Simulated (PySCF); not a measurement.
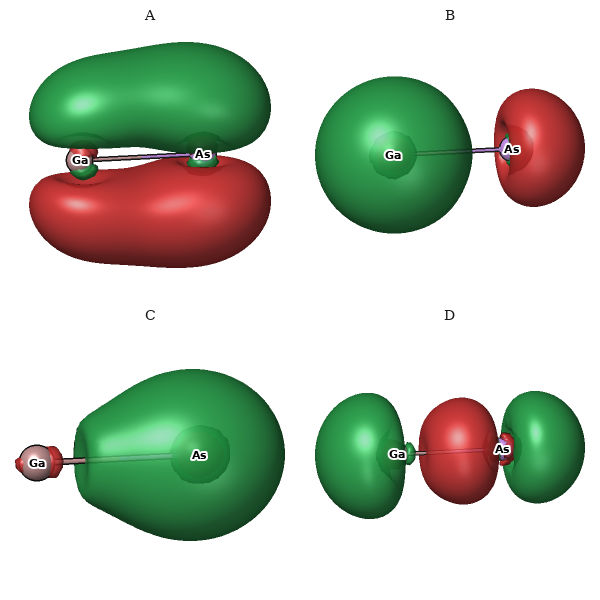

Figure. GaAs (triplet). Four frontier β-spin orbitals, each drawn at the value that holds 80 % of its norm (green and red are the two phases), in no order; of a degenerate pair one member is drawn.

The calculation used PBE0/pcseg-1, non-relativistic, at a bond length of 2.574 Å (PySCF 2.14.0).

### Name the orbitals and rank them from lowest to highest energy.

Orbital C: σ, occupied in this spin, −14.25 eV; mainly on As (85 %).
Orbital B: σ, occupied in this spin, −9.68 eV; mainly on Ga (75 %).
Orbital D: σ, occupied in this spin, −5.38 eV; shared between the atoms (Ga 45 %, As 55 %).
Orbital A: π, empty in this spin, −3.24 eV; bonding, with no node between the atoms.
